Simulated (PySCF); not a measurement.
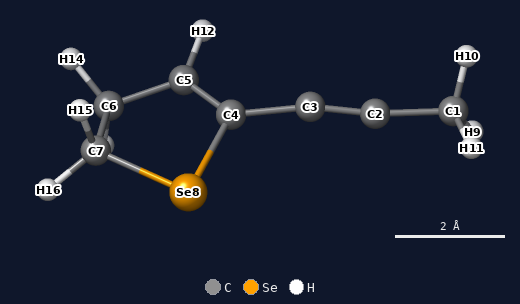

*The input geometry (ball-and-stick view, seen at a tilt; atoms are numbered from 1 in the order of the input).*

Bond lengths as drawn: C–C 1.20 to 1.57 Å, C–H 1.05 to 1.17 Å and C–Se 1.96 to 1.98 Å.

# NMR shielding calculation of C$_{7}$H$_{8}$Se

The run: NMR shielding calculation of C$_{7}$H$_{8}$Se, SMILES CC#CC1=CCC[Se]1. Method and program: GIAO PBE0/pcSseg-1 NMR shielding, non-relativistic, gas phase (PySCF 2.14.0).

The geometry comes from this level: GFN2-xTB, MD frame at 250 fs, 300 K. It belongs to a series of runs on one base structure; here: MD frame at 250 fs, 300 K. Figures and captions count atoms from 1; the log counts them from 0 in places.

**The input**
```
{"job": {"kind": "nmr", "xc": "PBE0", "basis": "pcSseg-1", "pop": false}, "charge": 0, "multiplicity": 1}
C      3.347500    -0.202400     1.101700
C      1.952900    -0.255800     0.739100
C      0.756200    -0.259700     0.599400
C     -0.640500    -0.255500     0.136700
C     -1.671600     0.513100     0.528100
C     -2.910600     0.376900    -0.235100
C     -2.896600    -0.982100    -1.022000
Se    -1.035300    -1.469500    -1.373700
H      3.715600     0.853200     0.754100
H      3.370000    -0.279100     2.147400
H      3.859500    -0.989200     0.554600
H     -1.562900     1.137500     1.462000
H     -2.901000     1.219800    -1.013100
H     -3.785500     0.487200     0.452100
H     -3.302100    -1.753600    -0.322000
H     -3.601300    -1.045700    -1.919300
```

The first line tells a small driver script what to run in PySCF; the rest is the geometry in Å.

Command:
```bash
OMP_NUM_THREADS=1 python <driver script> task.json out
```

**The program's output**
```
coarse grid: 63368 points
cycle   1  E = -2672.0633521494  dE = -2.865e-02  |g| = 7.411e-01  |ddm| = 4.216e+00
cycle   2  E = -2672.0730519298  dE = -9.700e-03  |g| = 5.004e-01  |ddm| = 1.039e+00
cycle   3  E = -2672.1031403018  dE = -3.009e-02  |g| = 1.457e-01  |ddm| = 6.379e-01
cycle   4  E = -2672.1070610701  dE = -3.921e-03  |g| = 6.546e-02  |ddm| = 2.318e-01
cycle   5  E = -2672.1082743242  dE = -1.213e-03  |g| = 1.244e-02  |ddm| = 8.599e-02
cycle   6  E = -2672.1083139027  dE = -3.958e-05  |g| = 4.952e-03  |ddm| = 2.085e-02
cycle   7  E = -2672.1083193501  dE = -5.447e-06  |g| = 2.001e-03  |ddm| = 6.331e-03
final grid: 134512 points
cycle   8  E = -2672.1083373236  dE =  3.603e-06  |g| = 4.273e-03  |ddm| = 6.193e-03
cycle   9  E = -2672.1083176174  dE =  1.971e-05  |g| = 9.787e-03  |ddm| = 1.174e-02
cycle  10  E = -2672.1083419532  dE = -2.434e-05  |g| = 4.922e-04  |ddm| = 7.993e-03
cycle  11  E = -2672.1083420148  dE = -6.157e-08  |g| = 7.743e-05  |ddm| = 6.896e-04
cycle  12  E = -2672.1083420164  dE = -1.572e-09  |g| = 2.572e-05  |ddm| = 1.182e-04
cycle  13  E = -2672.1083420165  dE = -1.314e-10  |g| = 1.740e-06  |ddm| = 2.049e-05
```

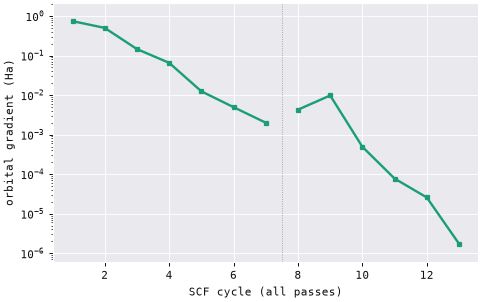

*Convergence of the self-consistent field: orbital gradient against the SCF cycle. The dotted line marks the change from a coarse to the final integration grid.*

The first 7 cycles use a coarse grid, the final grid takes over at cycle 8, and the field converges after 13 cycles in all.

```
converged SCF energy = -2672.1083420165

GIAO shielding tensors (ppm)
atom      isotropic    diamagn.    paramagn.     s11        s22        s33       span
  0 C      178.631     254.865     -76.234    169.889    177.397    188.607     18.718
  1 C       86.338     270.391    -184.053     14.174     22.758    222.083    207.909
  2 C      103.162     252.024    -148.862     13.734     15.706    280.047    266.313
  3 C       41.818     263.163    -221.345    -44.958     65.523    104.888    149.847
  4 C       51.620     252.953    -201.333    -50.566     72.683    132.742    183.308
  5 C      138.842     249.305    -110.463    107.383    150.593    158.551     51.168
  6 C      144.628     247.264    -102.636    100.644    161.841    171.399     70.755
  7 Se    1297.316    2997.558   -1700.242    555.780   1237.150   2099.018   1543.237
  8 H       27.540      27.258       0.282     22.324     26.264     34.032     11.708
  9 H       30.060      29.777       0.283     24.554     28.944     36.682     12.127
 10 H       29.407      28.420       0.987     24.122     28.198     35.901     11.779
 11 H       24.821      31.903      -7.082     22.478     22.937     29.049      6.571
 12 H       27.188      27.583      -0.396     22.535     25.428     33.600     11.065
 13 H       28.015      27.203       0.813     23.126     26.016     34.905     11.779
 14 H       27.573      28.826      -1.253     21.185     26.158     35.376     14.191
 15 H       27.801      26.891       0.910     22.741     25.187     35.475     12.734
```

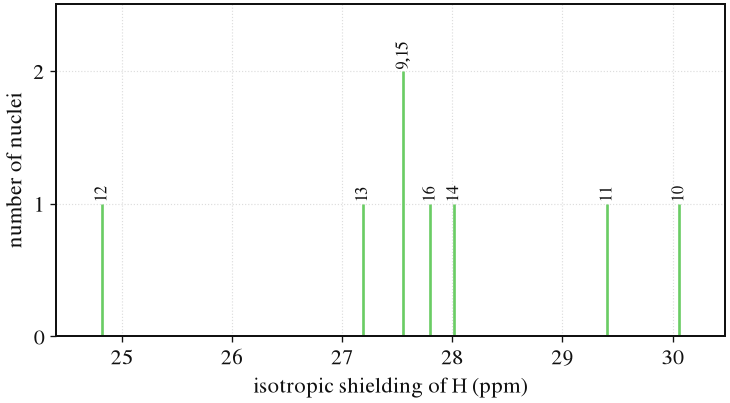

*Isotropic shieldings of the hydrogen nuclei in this fixed geometry, labelled by atom number; shielding grows to the right, so chemical shift grows to the left.*

The least shielded is H12 (24.8 ppm), the most shielded H10 (30.1 ppm).

**Summary**

- outcome: converged
- total energy: −2672.108342 hartree
- HOMO: −5.75 eV
- LUMO: −0.54 eV
- dipole moment: 1.18 D
- isotropic shielding, C: 41.8 to 178.6 ppm
- isotropic shielding, Se: 1297.3 ppm
- isotropic shielding, H: 24.8 to 30.1 ppm
- hardware: 1 CPU thread, shared host
- wall time: 91 s
- peak memory: 0.94 GiB

Spin–orbit coupling is left out, which matters for the heavy atoms.

Hardware used: one thread of Intel Xeon at 2.5 GHz. The machine was shared with other jobs.
